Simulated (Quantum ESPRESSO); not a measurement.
# Band gap under strain: 2H-ZrCl₂ monolayer

Runs of 2H-ZrCl₂ monolayer, by PBE in Quantum ESPRESSO; each point is a run of its own.

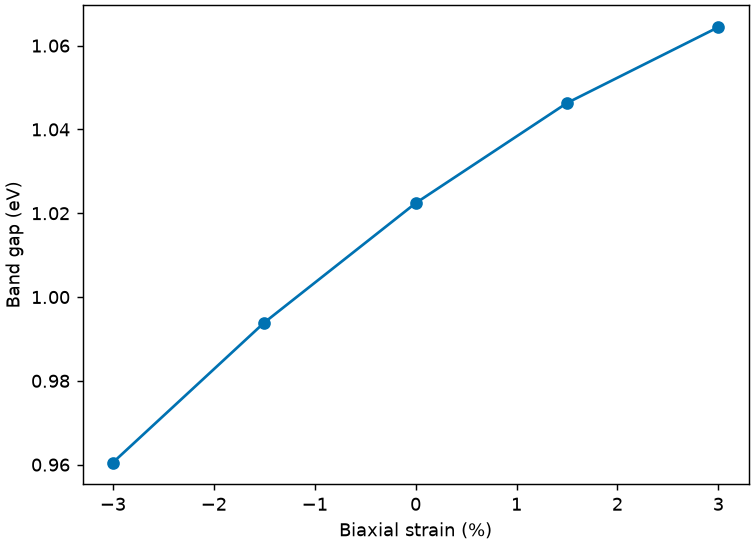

The gap is 1.02 eV in the starting cell, from which the strain counts, 0.96 eV at −3 % and 1.06 eV at +3 %. The gaps are taken between the mesh's k-points, so a finer mesh can make them a little smaller.

| Biaxial strain (%) | Band gap (eV) |
| --- | --- |
| −3 | 0.960 |
| −1.5 | 0.994 |
| 0 | 1.02 |
| 1.5 | 1.05 |
| 3 | 1.06 |

Values given without a source come from calculations.

Cost of the run (Quantum ESPRESSO, whole script of 5 runs, PBE, ZrCl2, k-mesh 12×12×1, cutoff 40 Ry): 5.4 min of wall time on 2 MPI ranks of Intel Xeon Platinum 8259CL at 2.50GHz (Skylake/Cascade Lake), shared host.

[This study's Quantum ESPRESSO runs used version 7.5.]
